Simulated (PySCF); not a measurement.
C$_{4}$H$_{5}$ClNSi (SMILES C/C(=C\Cl)[SiH]C#N) (doublet)

```xyz
12

C    -0.5838   -1.2483   -0.0158
C    -0.4206    0.2424   -0.1128
C    -1.4597    1.0351   -0.4210
Cl   -3.0407    0.4211   -0.7243
Si    1.2365    0.9864    0.1949
C     2.5896   -0.1682    0.5837
N     3.4511   -0.8967    0.8336
H    -0.8857   -1.6530   -0.9815
H    -1.3663   -1.4926    0.7018
H     0.3390   -1.7339    0.2911
H    -1.3956    2.1080   -0.5036
H     1.5373    2.3990    0.1278
```

Geometry: GFN2-xTB.

Theory: PySCF 2.14.0, density-fitted response routines, UKS B3LYP, pcH-1 on C Cl H N Si, non-relativistic, mean-field spin-orbit, GIAO.

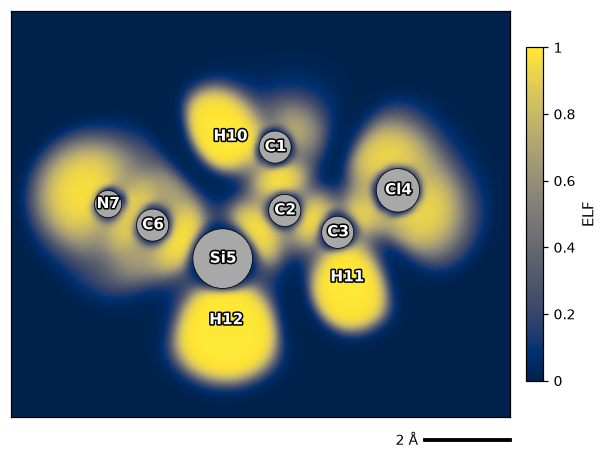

Figure 1. ELF on the plane of atoms C1, C2 and Si5. Grey discs cover the atomic cores.

**What do the fields say about this system?**

The section cuts through C, Cl, Si, N and H sites. C–N (1.16 Å): the ELF peaks at about 0.85 between the atoms (a short, multiple covalent bond). C–C (1.34 Å): the ELF peaks at about 0.95 between the atoms: a short, multiple covalent bond. C–Cl (1.72 Å): the ELF peaks at about 0.90 between the atoms (a shared electron pair). C–Si (1.82 Å): the ELF peaks at about 0.95 between the atoms; a covalent bond. C–H (1.08 Å): the ELF climbs to about 1 towards the hydrogen, as it does in any bond to H; a covalent bond by its length. The ELF also peaks beside Cl4 and N7, away from the bonds: non-bonding electrons, paired or unpaired.

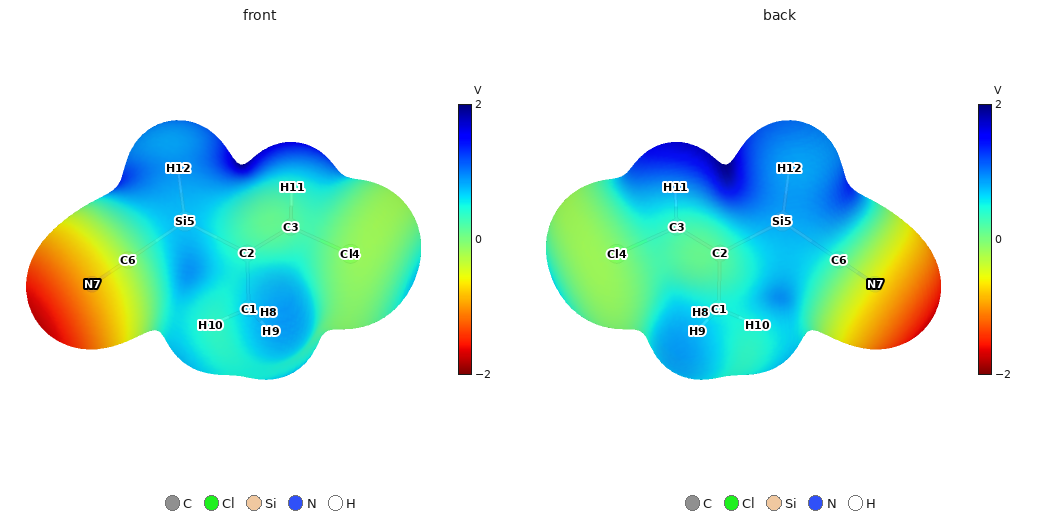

Figure 2. The electrostatic potential painted on the density surface at 0.002 e/bohr³, seen from the front and from behind; the colour scale runs from red (negative) to blue (positive).

**Where is the surface potential most negative and most positive?**

The most negative region (about −1.7 V, or −39 kcal/mol for a unit charge) lies over N7, the most positive (about +1.9 V, or +44 kcal/mol for a unit charge) over Si5 and H11. Cl4 shows a σ-hole: about +0.7 V, or +16 kcal/mol for a unit charge at the tip opposite its bond, against about 0.0 V on its flanks. N7 is a likely acceptor of a hydrogen bond.

Timing: the PySCF run behind this (12 atoms in its input) needed 70 s (wall time) on one thread of Arm Neoverse V2, with a peak memory of 0.92 GiB. The host was shared, so the time is rough.
